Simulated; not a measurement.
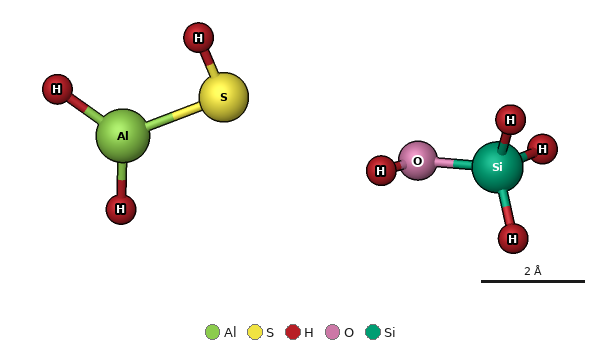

The structure (ball-and-stick view, seen at a tilt). Sticks mark near contacts. Bond lengths as drawn: Al–H 1.58 Å, Al–S 2.18 Å, H–O 0.96 Å, H–S 1.34 Å, H–Si 1.48 to 1.49 Å and O–Si 1.65 Å.

# Single-point calculation, with input and output: AlSiH₇SO

The run: single-point calculation of AlSiH₇SO. Method and program: SVWN5/def2-SVP, RKS.

### Input
```yaml
crystal:
  periodic: [false, false, false]
  atoms:
    - symbol: Al
      position_ang: [-0.626080, -0.049480, -0.173420]
    - symbol: S
      position_ang: [1.119120, -0.328380, 1.104880]
    - symbol: H
      position_ang: [-1.991680, -0.635380, 0.359380]
    - symbol: H
      position_ang: [-0.451080, 0.710720, -1.548120]
    - symbol: H
      position_ang: [1.949720, 0.302520, 0.257280]
    - symbol: O
      position_ang: [2.430510, -0.159230, 5.308500]
    - symbol: Si
      position_ang: [3.225940, -0.297770, 6.744820]
    - symbol: H
      position_ang: [2.052130, 0.691930, 5.086850]
    - symbol: H
      position_ang: [4.389440, 0.628290, 6.820440]
    - symbol: H
      position_ang: [3.694210, -1.700460, 6.816180]
    - symbol: H
      position_ang: [2.332090, -0.003480, 7.898780]
basis:
  gaussian:
    orbitals: def2-SVP
hamiltonian:
  xc: {name: SVWN5}
```

Run on 1 thread of Intel Xeon @ 2.70GHz, 189 GiB of memory available, shared host.

Launched with:
```bash
dft run molecule.yaml --threads 1 --pin off --max-ram 2610MiB --events-out events.jsonl --progress --plain --runs-dir runs
```

### What the program printed
```
Functional definition: SVWN5
  name "SVWN5"
  exchange = slater_x
  correlation = vwn5_c
1143 factors; their error is unknown
mean field evaluation 1: about -27342.4603 eV, gradient 5.6e1 eV
mean field evaluation 2: about -27258.2808 eV, gradient 1.5e2 eV
mean field evaluation 4: about -27348.4338 eV, gradient 8.7e0 eV
mean field evaluation 8: about -27348.6192 eV, gradient 7.3e-2 eV
mean field evaluation 16: about -27348.5480 eV, gradient 6.9e-5 eV
mean field -27348.54801607 eV, -1005.0406020788 hartree, gradient 6.9e-5 eV, S^2 0.000000; 0 other end points of the search recorded, 0 dependent functions left out
reference -27348.54806912 eV, -1005.0406040286 hartree; 29, 29 occupied and 74, 74 virtual orbitals, 1143 factors
Total energy: -27348.54806912 eV, -1005.0406040286 hartree
```

### Summary

```json
{"quantity": "outcome", "value": "converged"}
{"quantity": "total energy", "value": "−1005.040604 hartree"}
{"quantity": "basis functions", "value": "103"}
{"quantity": "SCF solution under orbital rotations", "value": "stable"}
{"quantity": "wall time", "value": "1.6 s"}
{"quantity": "peak memory", "value": "0.13 GiB"}
```
